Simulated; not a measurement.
# Na on Ti(0001): change of the work function

How does one ordered layer of Na (fcc site) change the work function of Ti(0001), and what dipole does each adsorbate carry?

Program: an electronic-structure code. Level of theory: plane-wave DFT, PBE, built-in PAW. Results are calculated unless marked as measured.

## (1) Starting point

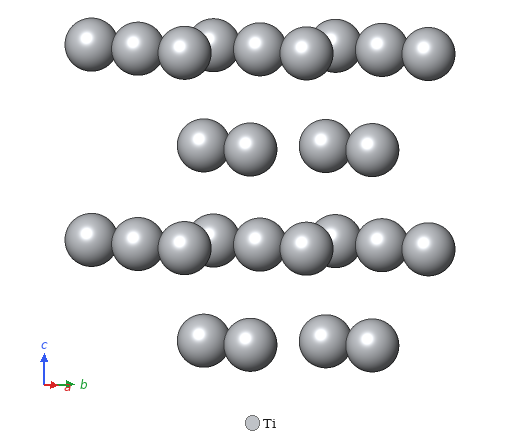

The cell as given, from the side, with the c axis up (titanium light grey). 2×2×1 cells are drawn. Some periodic images of atoms are drawn too.

The cell holds 4 atoms: 4 Ti. Its edges and angles: a = 2.950 Å, b = 2.950 Å, c = 25.027 Å, α = 90.0°, β = 90.0°, γ = 60.0°. Vacuum lies along c.

## (2) The clean slab

The bare slab comes first, as the zero from which every change is counted. The two lowest layers are held at bulk places and the upper ones relax. The dipole correction removes the false field that a one-sided slab makes across the periodic vacuum, so each face gets a flat vacuum level of its own.

input.yaml

```yaml
crystal:
  lattice:
    - [2.95, 0.0, 0.0]
    - [1.475, 2.5547749412, 0.0]
    - [0.0, 0.0, 25.0269]
  atoms:
    - { symbol: Ti, position: [0.6666666667, 0.6666666667, 0.3596130564] }
    - { symbol: Ti, position: [0.0, 0.0, 0.4532043521] }
    - { symbol: Ti, position: [0.6666666667, 0.6666666667, 0.5467956479] }
    - { symbol: Ti, position: [0.0, 0.0, 0.6403869436] }
kpoints:
  mp_grid: { grid: [12, 12, 1] }
hamiltonian:
  xc: pbe
scf:
  occupations: { method: fermi_dirac, width: 0.1 }
  convergence: { dr2_threshold: 1.0e-08 }
efield:
  axis: 3
  dipole_correction: true
  ramp_position: 0.97
  ramp_width: 0.06
relax:
  f_tol: 0.02
  max_steps: 60
  constraints: [{ sites: [0, 1] }]
output:
  write_potential: true
  write_density: true
  volumetric_format: npy
```

On the command line:

```bash
> dft run input.yaml --threads 2 --pin off --max-ram 3072MiB --backend cpu --events-out ev --progress --plain --runs-dir out
```

Numbers of over 12 decimals in the logs are rounded to 6 here.

Output:

```text
Engine: dft, aarch64-unknown-linux-gnu
Pseudopotentials: kind: paw
Pseudopotential: Ti, paw, valence charge 12, recommended cutoff 420 eV (normal), Ti.paw
Functional definition: PBE
  parameter kappa = 0.804
  parameter beta = 0.066725
  exchange = pbe_x(kappa = kappa, mu = beta*pi^2/3)
  correlation = pbe_c(beta = beta)
Crystal: 4 atoms, lattice volume = 188.617 Å³
Basis set: ecut = 420 eV, 3611 PW (Γ), exchange–correlation on 40×40×360 points (8 copies of the dense FFT grid, shifted against one another)
Bands: 29, of which v1, the nominal top of the filled ones, is band 24 counted from 1 (23 counted from 0)
Symmetry: 6 space group operations
k-points: 19 of 144 (time reversal used)
Non-local potential: Ti, projectors of the file, l = 0: 3, l = 1: 2, l = 2: 3, l = 3: 1
PAW form: soft (Blöchl's): semilocal exchange-correlation on the pseudo side does not see the compensation charge
PAW one-centre angular grid: Ti, 590 points (default); XC on 64 Gauss nodes
Initial density: superposition of atomic densities (neutral atoms: chi_scale 0, normalization atom), corrected by the library's trained network
Initial wavefunctions: pseudopotential atomic-orbital guess
Functional: x = pbe(κ = 0.804, μ = 0.219515), c = pbe(β = 0.066725)
SCF iter   1: F=—  HF=-9996.827743 eV  |F-HF|=—  |Δ(HF+E_count)|=         —  Δρ=6.22e-3  dr2=3.89e-1  ethr=1.77e-3  p=0.000 e·Å  D=5.72e-14 V/Å  ΔV_dip=-0.00 eV  dr2_dipole=9.47e-6  V_vac-E_F(+/−)=4.09/4.09 eV  ⟨swp⟩=7.0  Hψ=5629  notcnv=0
efield: sawtooth ramp at fractional position 0.9700 (set: `efield.ramp_position`, or a place that a band, a saddle search or an elastic batch's reference lends), width 0.0600; the density the first Hamiltonian is built on has a dipole p = 0.000 e·Å; the dipole correction subtracts the counter field D = 5.72e-14 V/Å, which shifts the + side's vacuum level by -0.00 eV against the − side's; the planar-averaged density in the ramp window peaks in size at 3.0e-5 e/Å³
automatic band count: the SCF goes on with 34 bands, as 29 were too few: the levels above may hold too much charge
preconditioner: auto → LDOS  [metal: Δε(μ)=0.033 eV  Ē_g=2.762 eV  σ=0.100 eV  W_gap=0.08  n_scr=16 (ndim 8)  ℏωp=10.8 eV  f_vac=0.550  D(μ)=8.41/eV (n_scr^D=88)  β→1.0]
SCF iter   2: F=—  HF=-9996.820566 eV  |F-HF|=—  |Δ(HF+E_count)|=   7.18e-3  Δρ=2.07e-3  dr2=1.66e-2  ethr=8.11e-4  p=-0.000 e·Å  D=-3.83e-5 V/Å  ΔV_dip=0.00 eV  dr2_dipole=2.48e-6  V_vac-E_F(+/−)=4.36/4.36 eV  ⟨swp⟩=1.9  Hψ=850  notcnv=0
SCF iter   3: F=—  HF=-9996.820324 eV  |F-HF|=—  |Δ(HF+E_count)|=   2.42e-4  Δρ=7.15e-4  dr2=2.59e-3  ethr=3.45e-5  p=-0.000 e·Å  D=-4.47e-5 V/Å  ΔV_dip=0.00 eV  dr2_dipole=9.89e-8  V_vac-E_F(+/−)=4.36/4.36 eV  ⟨swp⟩=2.1  Hψ=828  notcnv=0
SCF iter   4: F=—  HF=-9996.820197 eV  |F-HF|=—  |Δ(HF+E_count)|=   1.27e-4  Δρ=1.83e-4  dr2=7.43e-5  ethr=5.40e-6  p=-0.000 e·Å  D=-7.22e-6 V/Å  ΔV_dip=0.00 eV  dr2_dipole=6.11e-7  V_vac-E_F(+/−)=4.39/4.39 eV  ⟨swp⟩=2.0  Hψ=788  notcnv=0
SCF iter   5: F=—  HF=-9996.820290 eV  |F-HF|=—  |Δ(HF+E_count)|=   9.35e-5  Δρ=1.05e-4  dr2=4.27e-5  ethr=1.55e-7  p=-0.000 e·Å  D=-6.02e-6 V/Å  ΔV_dip=0.00 eV  dr2_dipole=2.12e-9  V_vac-E_F(+/−)=4.40/4.40 eV  ⟨swp⟩=3.4  Hψ=1270  notcnv=0
SCF iter   6: F=—  HF=-9996.820296 eV  |F-HF|=—  |Δ(HF+E_count)|=   6.05e-6  Δρ=3.45e-5  dr2=6.91e-6  ethr=8.90e-8  p=0.000 e·Å  D=5.34e-6 V/Å  ΔV_dip=-0.00 eV  dr2_dipole=2.20e-12  V_vac-E_F(+/−)=4.41/4.41 eV  ⟨swp⟩=2.2  Hψ=859  notcnv=0
SCF iter   7: F=—  HF=-9996.820326 eV  |F-HF|=—  |Δ(HF+E_count)|=   2.92e-5  Δρ=9.74e-6  dr2=2.33e-7  ethr=1.44e-8  p=0.000 e·Å  D=4.36e-6 V/Å  ΔV_dip=-0.00 eV  dr2_dipole=2.62e-10  V_vac-E_F(+/−)=4.41/4.41 eV  ⟨swp⟩=1.5  Hψ=662  notcnv=0
SCF iter   8: F=—  HF=-9996.820326 eV  |F-HF|=—  |Δ(HF+E_count)|=   3.10e-7  Δρ=4.97e-6  dr2=7.04e-8  ethr=4.84e-10  p=0.000 e·Å  D=3.41e-6 V/Å  ΔV_dip=-0.00 eV  dr2_dipole=9.53e-12  V_vac-E_F(+/−)=4.41/4.41 eV  ⟨swp⟩=3.1  Hψ=1275  notcnv=0
SCF iter   9: F=-9996.820326 eV  HF=-9996.820326 eV  |F-HF|=4.65e-9  |Δ(HF+E_count)|=   1.09e-8  Δρ=1.31e-6  dr2=3.16e-9  ethr=2.08e-11  p=0.000 e·Å  D=1.87e-6 V/Å  ΔV_dip=-0.00 eV  dr2_dipole=2.60e-11  V_vac-E_F(+/−)=4.41/4.41 eV  ⟨swp⟩=8.0  Hψ=4170  notcnv=0
SCF 1 converged in 9 iterations: F = -9996.820326 eV  dr2 = 3.16e-9
  greatest PAW one-centre occupation: 0.999 electrons in one spin orbital (limit 2), on the Ti atom at site 2 (counted from 0), in its partial waves of l = 0
relax step   1: F+E_penalty+E_count = -9996.82032589 eV  Δ(F+E_penalty+E_count) = +0.000e0 eV  max|allowed force component| = 6.136e-1 eV/Å  Δτ_max = 0.0000 Å  (9 SCF iters, accepted)
Bands: 34, of which v1, the nominal top of the filled ones, is band 24 counted from 1 (23 counted from 0)
Initial density: handed on by an earlier stage of this run
Initial wavefunctions: those handed on with the density
SCF iter   1: F=—  HF=-9997.020724 eV  |F-HF|=—  |Δ(HF+E_count)|=         —  Δρ=1.54e-2  dr2=3.23e0  ethr=3.10e-3  p=0.000 e·Å  D=6.91e-7 V/Å  ΔV_dip=-0.00 eV  dr2_dipole=2.03e-1  V_vac-E_F(+/−)=4.45/4.45 eV  ⟨swp⟩=4.8  Hψ=1854  notcnv=0
efield: sawtooth ramp at fractional position 0.9700 (set: `efield.ramp_position`, or a place that a band, a saddle search or an elastic batch's reference lends), width 0.0600; the density the first Hamiltonian is built on has a dipole p = 0.000 e·Å; the dipole correction subtracts the counter field D = 6.91e-7 V/Å, which shifts the + side's vacuum level by -0.00 eV against the − side's; the planar-averaged density in the ramp window peaks in size at 8.7e-6 e/Å³
preconditioner: auto → LDOS  [metal: Δε(μ)=0.006 eV  Ē_g=2.864 eV  σ=0.100 eV  W_gap=0.02  n_scr=16 (ndim 8)  ℏωp=10.8 eV  f_vac=0.560  D(μ)=7.32/eV (n_scr^D=62)  β→1.0]
SCF iter   2: F=—  HF=-9996.896706 eV  |F-HF|=—  |Δ(HF+E_count)|=   1.24e-1  Δρ=7.26e-3  dr2=5.18e-1  ethr=3.10e-3  p=0.018 e·Å  D=1.74e-2 V/Å  ΔV_dip=-0.44 eV  dr2_dipole=8.81e-2  V_vac-E_F(+/−)=4.00/4.43 eV  ⟨swp⟩=2.1  Hψ=1128  notcnv=0
SCF iter   3: F=—  HF=-9996.864922 eV  |F-HF|=—  |Δ(HF+E_count)|=   3.18e-2  Δρ=2.42e-3  dr2=6.44e-2  ethr=1.08e-3  p=0.007 e·Å  D=6.93e-3 V/Å  ΔV_dip=-0.17 eV  dr2_dipole=1.04e-2  V_vac-E_F(+/−)=4.26/4.43 eV  ⟨swp⟩=2.1  Hψ=988  notcnv=0
SCF iter   4: F=—  HF=-9996.859781 eV  |F-HF|=—  |Δ(HF+E_count)|=   5.14e-3  Δρ=9.85e-4  dr2=8.07e-3  ethr=1.34e-4  p=0.007 e·Å  D=6.69e-3 V/Å  ΔV_dip=-0.17 eV  dr2_dipole=2.47e-3  V_vac-E_F(+/−)=4.26/4.43 eV  ⟨swp⟩=2.1  Hψ=974  notcnv=0
SCF iter   5: F=—  HF=-9996.859575 eV  |F-HF|=—  |Δ(HF+E_count)|=   2.06e-4  Δρ=1.72e-4  dr2=9.56e-5  ethr=1.68e-5  p=0.006 e·Å  D=5.68e-3 V/Å  ΔV_dip=-0.14 eV  dr2_dipole=1.68e-5  V_vac-E_F(+/−)=4.29/4.43 eV  ⟨swp⟩=1.9  Hψ=759  notcnv=0
SCF iter   6: F=—  HF=-9996.859601 eV  |F-HF|=—  |Δ(HF+E_count)|=   2.58e-5  Δρ=9.00e-5  dr2=6.59e-5  ethr=1.99e-7  p=0.005 e·Å  D=5.13e-3 V/Å  ΔV_dip=-0.13 eV  dr2_dipole=5.10e-6  V_vac-E_F(+/−)=4.30/4.43 eV  ⟨swp⟩=2.3  Hψ=888  notcnv=0
SCF iter   7: F=—  HF=-9996.859611 eV  |F-HF|=—  |Δ(HF+E_count)|=   1.05e-5  Δρ=5.04e-5  dr2=8.15e-6  ethr=1.37e-7  p=0.005 e·Å  D=4.68e-3 V/Å  ΔV_dip=-0.12 eV  dr2_dipole=1.85e-6  V_vac-E_F(+/−)=4.31/4.43 eV  ⟨swp⟩=1.7  Hψ=678  notcnv=0
SCF iter   8: F=—  HF=-9996.859637 eV  |F-HF|=—  |Δ(HF+E_count)|=   2.62e-5  Δρ=1.65e-5  dr2=1.25e-6  ethr=1.70e-8  p=0.005 e·Å  D=4.37e-3 V/Å  ΔV_dip=-0.11 eV  dr2_dipole=3.60e-8  V_vac-E_F(+/−)=4.32/4.43 eV  ⟨swp⟩=2.5  Hψ=1023  notcnv=0
SCF iter   9: F=—  HF=-9996.859637 eV  |F-HF|=—  |Δ(HF+E_count)|=   1.30e-7  Δρ=6.35e-6  dr2=1.44e-7  ethr=2.60e-9  p=0.004 e·Å  D=4.27e-3 V/Å  ΔV_dip=-0.11 eV  dr2_dipole=6.42e-9  V_vac-E_F(+/−)=4.32/4.43 eV  ⟨swp⟩=2.1  Hψ=814  notcnv=0
SCF iter  10: F=—  HF=-9996.859637 eV  |F-HF|=—  |Δ(HF+E_count)|=   2.23e-8  Δρ=1.77e-6  dr2=1.73e-8  ethr=3.01e-10  p=0.004 e·Å  D=4.25e-3 V/Å  ΔV_dip=-0.11 eV  dr2_dipole=1.59e-9  V_vac-E_F(+/−)=4.32/4.43 eV  ⟨swp⟩=2.6  Hψ=940  notcnv=0
SCF iter  11: F=-9996.859637 eV  HF=-9996.859637 eV  |F-HF|=7.84e-10  |Δ(HF+E_count)|=   7.34e-9  Δρ=6.04e-7  dr2=2.42e-9  ethr=2.08e-11  p=0.004 e·Å  D=4.24e-3 V/Å  ΔV_dip=-0.11 eV  dr2_dipole=4.88e-10  V_vac-E_F(+/−)=4.32/4.43 eV  ⟨swp⟩=9.3  Hψ=3723  notcnv=0
SCF 2 converged in 11 iterations: F = -9996.859637 eV  dr2 = 2.42e-9
  greatest PAW one-centre occupation: 0.999 electrons in one spin orbital (limit 2), on the Ti atom at site 1 (counted from 0), in its partial waves of l = 0
relax step   2: F+E_penalty+E_count = -9996.85963750 eV  Δ(F+E_penalty+E_count) = -3.931e-2 eV  max|allowed force component| = 4.318e-1 eV/Å  Δτ_max = 0.1956 Å  (11 SCF iters, accepted)
iter 1 solved again at ethr=1.59e-3 eV; its pass at ethr=3.10e-3 eV (dr2=7.66e-1 eV) is discarded
SCF iter   1: F=—  HF=-9996.908492 eV  |F-HF|=—  |Δ(HF+E_count)|=         —  Δρ=7.69e-3  dr2=8.62e-1  ethr=1.59e-3  p=0.004 e·Å  D=4.24e-3 V/Å  ΔV_dip=-0.11 eV  dr2_dipole=4.10e-2  V_vac-E_F(+/−)=4.31/4.42 eV  ⟨swp⟩=1.0  Hψ=2302  notcnv=0
efield: sawtooth ramp at fractional position 0.9700 (set: `efield.ramp_position`, or a place that a band, a saddle search or an elastic batch's reference lends), width 0.0600; the density the first Hamiltonian is built on has a dipole p = 0.004 e·Å; the dipole correction subtracts the counter field D = 4.24e-3 V/Å, which shifts the + side's vacuum level by -0.11 eV against the − side's; the planar-averaged density in the ramp window peaks in size at 7.3e-6 e/Å³
preconditioner: auto → LDOS  [metal: Δε(μ)=0.012 eV  Ē_g=2.791 eV  σ=0.100 eV  W_gap=0.03  n_scr=16 (ndim 8)  ℏωp=10.8 eV  f_vac=0.555  D(μ)=7.84/eV (n_scr^D=74)  β→1.0]
SCF iter   2: F=—  HF=-9996.881422 eV  |F-HF|=—  |Δ(HF+E_count)|=   2.71e-2  Δρ=3.90e-3  dr2=1.36e-1  ethr=1.59e-3  p=-0.001 e·Å  D=-1.03e-3 V/Å  ΔV_dip=0.03 eV  dr2_dipole=2.98e-5  V_vac-E_F(+/−)=4.46/4.44 eV  ⟨swp⟩=2.1  Hψ=803  notcnv=0
SCF iter   3: F=—  HF=-9996.876839 eV  |F-HF|=—  |Δ(HF+E_count)|=   4.58e-3  Δρ=1.02e-3  dr2=7.96e-3  ethr=2.84e-4  p=0.001 e·Å  D=1.33e-3 V/Å  ΔV_dip=-0.03 eV  dr2_dipole=4.47e-4  V_vac-E_F(+/−)=4.39/4.43 eV  ⟨swp⟩=2.0  Hψ=893  notcnv=0
SCF iter   4: F=—  HF=-9996.876299 eV  |F-HF|=—  |Δ(HF+E_count)|=   5.40e-4  Δρ=2.15e-4  dr2=1.88e-4  ethr=1.66e-5  p=0.001 e·Å  D=1.32e-3 V/Å  ΔV_dip=-0.03 eV  dr2_dipole=4.33e-5  V_vac-E_F(+/−)=4.39/4.43 eV  ⟨swp⟩=2.0  Hψ=779  notcnv=0
SCF iter   5: F=—  HF=-9996.876315 eV  |F-HF|=—  |Δ(HF+E_count)|=   1.63e-5  Δρ=8.59e-5  dr2=4.19e-5  ethr=3.92e-7  p=0.002 e·Å  D=1.54e-3 V/Å  ΔV_dip=-0.04 eV  dr2_dipole=6.01e-6  V_vac-E_F(+/−)=4.39/4.42 eV  ⟨swp⟩=2.3  Hψ=962  notcnv=0
SCF iter   6: F=—  HF=-9996.876356 eV  |F-HF|=—  |Δ(HF+E_count)|=   4.07e-5  Δρ=3.19e-5  dr2=6.27e-6  ethr=8.73e-8  p=0.002 e·Å  D=1.75e-3 V/Å  ΔV_dip=-0.04 eV  dr2_dipole=2.45e-7  V_vac-E_F(+/−)=4.38/4.42 eV  ⟨swp⟩=2.0  Hψ=789  notcnv=0
SCF iter   7: F=—  HF=-9996.876383 eV  |F-HF|=—  |Δ(HF+E_count)|=   2.76e-5  Δρ=1.32e-5  dr2=9.85e-7  ethr=1.31e-8  p=0.002 e·Å  D=1.88e-3 V/Å  ΔV_dip=-0.05 eV  dr2_dipole=1.34e-7  V_vac-E_F(+/−)=4.38/4.42 eV  ⟨swp⟩=2.1  Hψ=797  notcnv=0
SCF iter   8: F=—  HF=-9996.876384 eV  |F-HF|=—  |Δ(HF+E_count)|=   1.86e-7  Δρ=5.15e-6  dr2=2.28e-7  ethr=2.05e-9  p=0.002 e·Å  D=1.96e-3 V/Å  ΔV_dip=-0.05 eV  dr2_dipole=1.82e-8  V_vac-E_F(+/−)=4.37/4.42 eV  ⟨swp⟩=2.0  Hψ=828  notcnv=0
SCF iter   9: F=-9996.876384 eV  HF=-9996.876384 eV  |F-HF|=6.03e-9  |Δ(HF+E_count)|=   1.34e-8  Δρ=1.62e-6  dr2=7.64e-9  ethr=2.08e-11  p=0.002 e·Å  D=1.99e-3 V/Å  ΔV_dip=-0.05 eV  dr2_dipole=3.61e-10  V_vac-E_F(+/−)=4.37/4.42 eV  ⟨swp⟩=8.6  Hψ=4602  notcnv=0
SCF 3 converged in 9 iterations: F = -9996.876384 eV  dr2 = 7.64e-9
relax step   3: F+E_penalty+E_count = -9996.87638356 eV  Δ(F+E_penalty+E_count) = -1.675e-2 eV  max|allowed force component| = 1.190e-2 eV/Å  Δτ_max = 0.0899 Å  (9 SCF iters, accepted)
NSCF: frozen V_eff on 19 k-points
the band table was solved once a step of the walk had ended and its energy, with any forces and stress, was formed, with the checks that follow a solve (2895 applications of the Hamiltonian). They found nothing against the state; the energy, forces and stress were not computed again (output.eigenvalues in the input reference)
WARN: The input density's exchange-correlation potential varies sharply where the density is thin. Do not read a vacuum level from v_tot or v_xc, or from such a field of the output density. On a cell that repeats whose density bears no net charge and no dipole along the vacuum's axis use v_es (v_loc + v_h of the components); under efield.dipole_correction with no amplitude use v_es + v_field, which holds any external [...]
SCF converged after 9 iterations
Free energy (F): -9996.876384 eV
Harris-Foulkes:  -9996.876384 eV  (|F-HF|=6.03e-9)
Internal energy: -9996.623465 eV  (E = F + TS)
E sigma→0 (E₀):  -9996.749924 eV
Entropy (-TS):   -0.252919 eV (-63.230 meV/atom)
Fermi energy:    2.290332 eV
Dipole field:    D = 0.002017 V/Å  (p = 0.002103 e·Å, saw-weighted, corrected)
Work function:   Φ+ = 4.3729 eV   Φ− = 4.4234 eV
Levels:          The Fermi level and band energies are counted from a zero that moves with the ramp; work functions are not
--- Per-component energies (eV) ---
  E_band       = -1160.708068
  E_kinetic    = 1085.706679
  E_local      = -50168.130877  (includes V_loc(G=0)·N_el)
  E_nonlocal   = 34.277154
  E_hartree    = 24527.751138
  E_xc         = -386.964371
  E_vxc        = -483.802244  (∫ρ·V_xc dr)
  E_paw        = -4190.770095  (= ΣΔE_a)
  E_vpaw       = -684.249598  (= ΣTr[D̂ρ^β])
  E_aug_tail   = 0.000492  (compensation charges beyond the density's cutoff)
  E_efield     = 0.000002  (sawtooth field / dipole correction)
  E_vefield    = 0.000915  (∫n·V_field dr)
  E_ewald      = 19101.506413
  E_smearing   = -0.252919  (= −TS)
  E_closure    = -0.000000  (closes the sum)
  Σ components = -9996.876384   (vs F -9996.876384, Δ=0.00e0)
--- Forces (eV/Å), atoms counted from 1 ---
  atom   1  Ti    -0.00000000     0.00000000     0.60717111
  atom   2  Ti     0.00000000    -0.00000000    -0.58698482
  atom   3  Ti     0.00000000     0.00000000    -0.00824489
  atom   4  Ti     0.00000000    -0.00000000    -0.01190267
  max |Σ_I F_I| component: 3.87e-5 eV/Å
--- Band table (eV; the first three rows and the last of 19) ---
  k-point 0: bands = [... 20 lower, 2.0512, 2.2819, 2.7160, 2.7943, 2.9364, 2.9364, 3.0094, 3.0094, ... 6 higher]
  k-point 1: bands = [... 20 lower, 1.9894, 2.2496, 2.5399, 2.6448, 2.8456, 2.9373, 3.0405, 3.0898, ... 6 higher]
  k-point 2: bands = [... 20 lower, 1.7486, 2.0197, 2.1514, 2.4575, 2.5617, 2.7274, 3.0024, 3.2370, ... 6 higher]
  k-point 18: bands = [... 20 lower, 1.1279, 1.5089, 1.5929, 2.2386, 2.2466, 2.3803, 2.4174, 2.5706, ... 6 higher]
--- Relaxed structure (3 steps of the walk, 3 accepted, 0 SCFs on fresh bases) ---
  F+E_penalty+E_count = -9996.87638356 eV   max|allowed force component| = 1.190e-2 eV/Å
  atoms:
    - { symbol: Ti, position: [0.666667, 0.666667, 0.3596130564] }
    - { symbol: Ti, position: [0.0, 0.0, 0.4532043521] }
    - { symbol: Ti, position: [0.666667, 0.666667, 0.549513] }
    - { symbol: Ti, position: [0, 0, 0.636167] }
```

The job ended after 19 s (2 threads of Arm Neoverse V1, shared host; peak memory 0.43 GiB; 37 s of CPU time).

The steps of the relaxation:

```csv
step,energy less that of the first step (eV),largest force component (eV/Å)
1,0.0000,0.6136
2,-0.0393,0.4318
3,-0.0561,0.0119
```

Forces are held to the 6 operations that the run works with; a distortion that breaks them can't arise in this run.

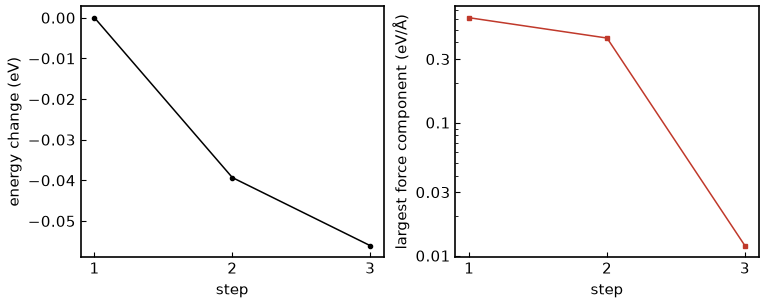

Energy and largest force along the relaxation.

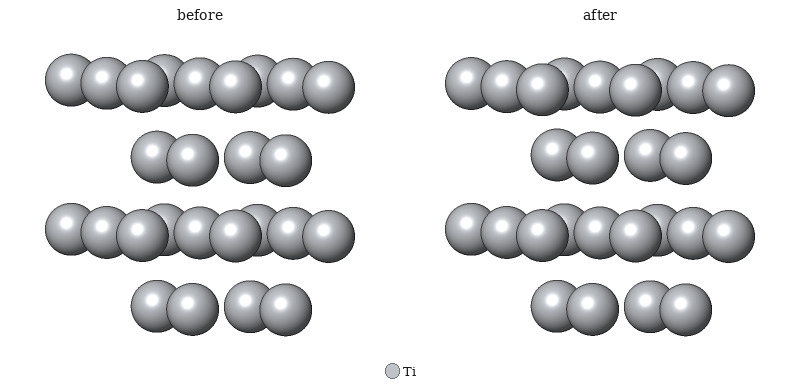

The structure before and after the relaxation, drawn at the same scale.

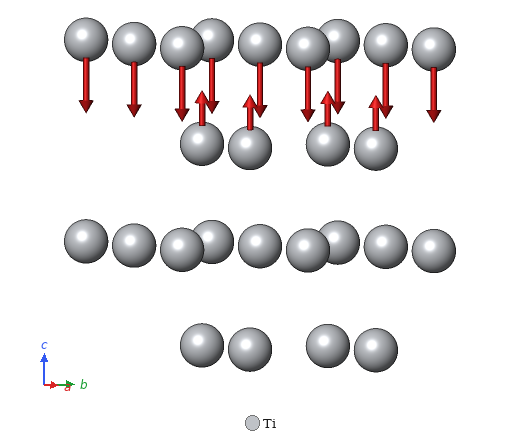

Displacements in the relaxation, exaggerated; the longest in the cell stands for 0.11 Å. 2×2×1 cells are drawn. Some periodic images of atoms are drawn too.

The atoms that moved most (Å):

```csv
atom,dx,dy,dz,length
Ti4,0.000,0.000,-0.106,0.106
Ti3,0.000,0.000,0.068,0.068
```

The relaxed structure:

```cif
data_structure
_symmetry_space_group_name_H-M 'P 1'
_symmetry_Int_Tables_number 1
_cell_length_a 2.9500
_cell_length_b 2.9500
_cell_length_c 25.0269
_cell_angle_alpha 90.000
_cell_angle_beta 90.000
_cell_angle_gamma 60.000
_cell_volume 188.62
loop_
_atom_site_label
_atom_site_type_symbol
_atom_site_fract_x
_atom_site_fract_y
_atom_site_fract_z
_atom_site_occupancy
Ti1 Ti 0.66667 0.66667 0.35961 1
Ti2 Ti 0.00000 0.00000 0.45320 1
Ti3 Ti 0.66667 0.66667 0.54951 1
Ti4 Ti 0.00000 0.00000 0.63617 1
```

This step gave:

| Item | Value |
| --- | --- |
| energy at zero smearing | -9996.7499 eV |
| work function, upper face | 4.373 eV |
| work function, lower face | 4.423 eV |
| dipole along the normal | 0.002103 e·Å |
| step between the vacuum levels | -0.05049 eV |

Running mean over 2.342 Å of the planar mean; the ramp of the sawtooth is left out. Electron's electrostatic potential energy less the Fermi level against z:

```csv
z (Å),electron's electrostatic potential energy less the Fermi level (eV)
4,4.42
6,4.24
8,-3.13
10,-6.59
12,-6.38
14,-6.94
16,-6.81
18,3.07
20,4.36
```

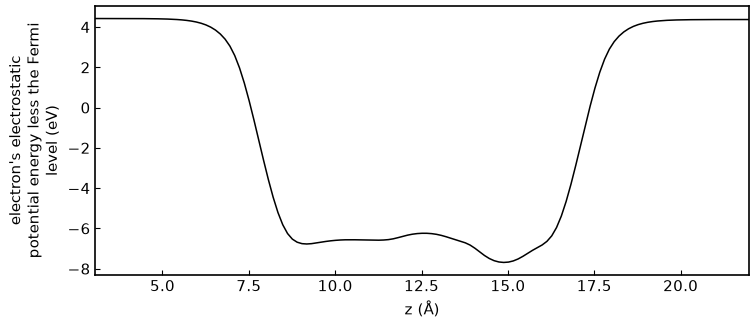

Electron's electrostatic potential energy less the Fermi level against z.

The relaxation took 3 steps and lowered the energy by 0.056 eV; the largest force on the free atoms ends at 0.012 eV/Å.

The work function of the upper face is 4.37 eV.

(Part 1 of 2 ends here.)

[Logs are printed without paths, hosts, clocks, repeated set-up lines and the standing remarks that a program may print on its own settings, such as how far it seeks lower states.]

[Hosts, paths, dates, database ids (printed as entryN), source tags and the programs' standing remarks are cut or masked in the printed files.]

[Maps of the electrostatic potential energy from the program leave out the sawtooth potential of an applied field or a dipole correction, so their vacuum need not be flat; planar profiles and work functions include it.]
